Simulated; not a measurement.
# [AlH4]− (SMILES [AlH4-]) at 6 levels

Aim: a comparison of 6 runs (HF/3-21G, r2SCAN/6-31G, wB97M-V/6-31G, MP2/6-31G, BCCD(T)/6-31G, CCSD(T)/6-31G) of [AlH4]−. 

The calculation is run with an electronic-structure code.

### Step 1. The molecule

[AlH4]−: 5 atoms, total charge -1, spin state singlet. SMILES: `[AlH4-]`. The H2–Al1 distance was set to 3.255 Å, away from the relaxed value. At this shape the atoms don't form one bonded unit as the SMILES string has it.

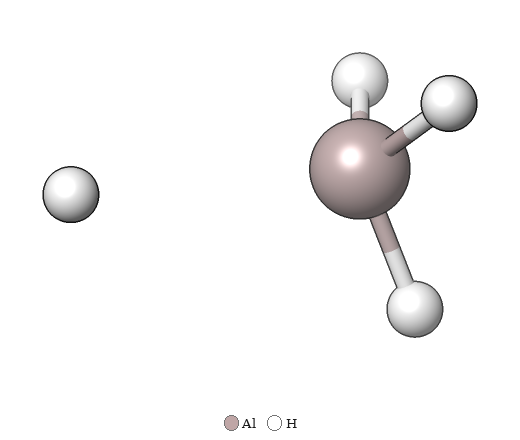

The structure, seen from a chosen angle (aluminium light grey, hydrogen white).

### Step 2. The energy at HF/3-21G (run 1)

The input, job.yaml:

```yaml
crystal:
  periodic: [false, false, false]
  atoms:
    - {symbol: Al, position_ang: [-1.443548, 0.504389, -0.558569]}
    - {symbol: H, position_ang: [1.443510, -0.504270, 0.556410]}
    - {symbol: H, position_ang: [-2.626498, -0.100171, 0.381641]}
    - {symbol: H, position_ang: [-1.647368, -0.012801, -2.088199]}
    - {symbol: H, position_ang: [-1.500198, 2.130179, -0.521239]}
basis:
  gaussian: {orbitals: 3-21G.json}
total_charge: -1
hamiltonian: {xc: hf}
accuracy: high
```

The basis set 3-21G is read from a file made from the Basis Set Exchange's data (not shown).

Command:

```bash
$ dft run job.yaml --threads 1 --pin off --max-ram 2610MiB --events-out events.jsonl --progress --plain --runs-dir runs
```

What it wrote:

```text
Warning: RAYON_NUM_THREADS=1 ignored (pool sized by the plan → 1); use --threads N
Functional definition: HF
  name "HF"
  exchange = exact_x
  correlation = 0
411 factors; integrals over basis functions are off by at most 4.8e-9 eV
mean field evaluation 1: about -6604.8737 eV, gradient 1.2e1 eV
mean field evaluation 2: about -6604.8745 eV, gradient 1.2e1 eV
mean field evaluation 4: about -6606.0620 eV, gradient 6.4e-1 eV
mean field evaluation 8: about -6606.0648 eV, gradient 5.1e-4 eV
mean field -6606.06476797 eV, -242.7684024715 hartree, gradient 5.0e-8 eV, S^2 0.000000; 0 other end points of the search recorded, 0 dependent functions left out
reference -6606.06476797 eV, -242.7684024715 hartree; 9, 9 occupied and 12, 12 virtual orbitals, 411 factors
Total energy: -6606.06476797 eV, -242.7684024715 hartree
```

Run time: 0.12 s. Hardware: 1 thread of Arm Neoverse V1, shared host.

### Step 3. A single-point energy at r2SCAN/6-31G (run 2)

The input, molecule.yaml:

```yaml
crystal:
  periodic: [false, false, false]
  atoms:
    - {symbol: Al, position_ang: [-1.443548, 0.504389, -0.558569]}
    - {symbol: H, position_ang: [1.443510, -0.504270, 0.556410]}
    - {symbol: H, position_ang: [-2.626498, -0.100171, 0.381641]}
    - {symbol: H, position_ang: [-1.647368, -0.012801, -2.088199]}
    - {symbol: H, position_ang: [-1.500198, 2.130179, -0.521239]}
basis:
  gaussian: {orbitals: 6-31G}
total_charge: -1
hamiltonian: {xc: r2scan}
accuracy: high
```

Command:

```bash
$ dft run molecule.yaml --threads 1 --pin off --max-ram 2610MiB --events-out events.jsonl --progress --plain --runs-dir runs
```

What it wrote:

```text
Warning: RAYON_NUM_THREADS=1 ignored (pool sized by the plan → 1); use --threads N
Functional definition: r2SCAN
  name "r2SCAN"
  parameter k0 = 0.174
  parameter k1 = 0.065
  parameter a1 = 4.9479
  exchange = r2scan_x(k0 = k0, k1 = k1, a1 = a1)
  correlation = r2scan_c
473 factors; integrals over basis functions are off by at most 3.8e-9 eV
mean field evaluation 1: about -6656.0645 eV, gradient 1.5e1 eV
mean field evaluation 2: about -6645.9044 eV, gradient 2.6e1 eV
mean field evaluation 4: about -6658.0051 eV, gradient 1.4e0 eV
mean field evaluation 8: about -6658.0092 eV, gradient 2.2e-1 eV
mean field evaluation 16: about -6658.0098 eV, gradient 1.5e-6 eV
mean field -6658.00976629 eV, -244.6773459501 hartree, gradient 4.5e-8 eV, S^2 0.000000; 0 other end points of the search recorded, 0 dependent functions left out
reference -6658.00976729 eV, -244.6773459868 hartree; 9, 9 occupied and 12, 12 virtual orbitals, 473 factors
Total energy: -6658.00976729 eV, -244.6773459868 hartree
```

Wall time 2.3 s (1 thread of Arm Neoverse V1, shared host); peak memory 0.12 GiB.

Runs 3 to 5 aren't shown in full; the table further down has their settings and results.

### Step 4. The energy at CCSD(T)/6-31G (run 6)

Changes to job.yaml since step 2:

```diff
@@ -9,5 +9,10 @@
 basis:
-  gaussian: {orbitals: 3-21G.json}
+  gaussian:
+    orbitals: 6-31G
 total_charge: -1
-hamiltonian: {xc: hf}
+correlation:
+  method: ccsd_t
+  frozen_orbitals: {Al: 5, H: 0}
 accuracy: high
+scf:
+  omitted_lower_state_checks: [cluster_reference, increment]
```

Command:

```bash
$ dft run job.yaml --threads 1 --pin off --max-ram 2610MiB --events-out events.jsonl --progress --plain --runs-dir runs
```

What it wrote:

```text
Warning: RAYON_NUM_THREADS=1 ignored (pool sized by the plan → 1); use --threads N
[... 11 lines left out ...]
5 core orbitals not correlated: weight in the atoms' cores, before any rotation towards them, 1.000 or more for the frozen orbitals, at most 0.000 for the correlated occupied ones
[... 29 lines left out ...]
Total energy: -6644.40840133 eV, -244.1775050070 hartree
Checks for a lower state left out: cluster_reference, increment
```

It took 0.24 s on 1 thread of Arm Neoverse V1, shared host.

### Step 5. Overview of the runs

```csv
run,level,frozen core orbitals,energy (Eh),wall time
1,HF/3-21G,–,-242.768402,0.12 s
2,r2SCAN/6-31G,–,-244.677346,2.3 s
3,wB97M-V/6-31G,–,-244.662272,13 s
4,MP2/6-31G,5,-244.142917,0.2 s
5,BCCD(T)/6-31G,5,-244.177364,0.28 s
6,CCSD(T)/6-31G,5,-244.177505,0.24 s
```

### Step 6. What came out

| quantity | value |
| --- | --- |
| run 6: total energy | -244.17751 Eh |
| run 6: correlation energy (5 core orbitals frozen) | -94.3 mEh |
| run 6: (T) correction | -2.03 mEh |
| run 6: T1 diagnostic | 0.050 |

**Reading.** Totals of different functionals can't be ranked against each other. In run 6 the T1 diagnostic is large, so a single reference may not serve. All runs together took 16 s, the longest 13 s.
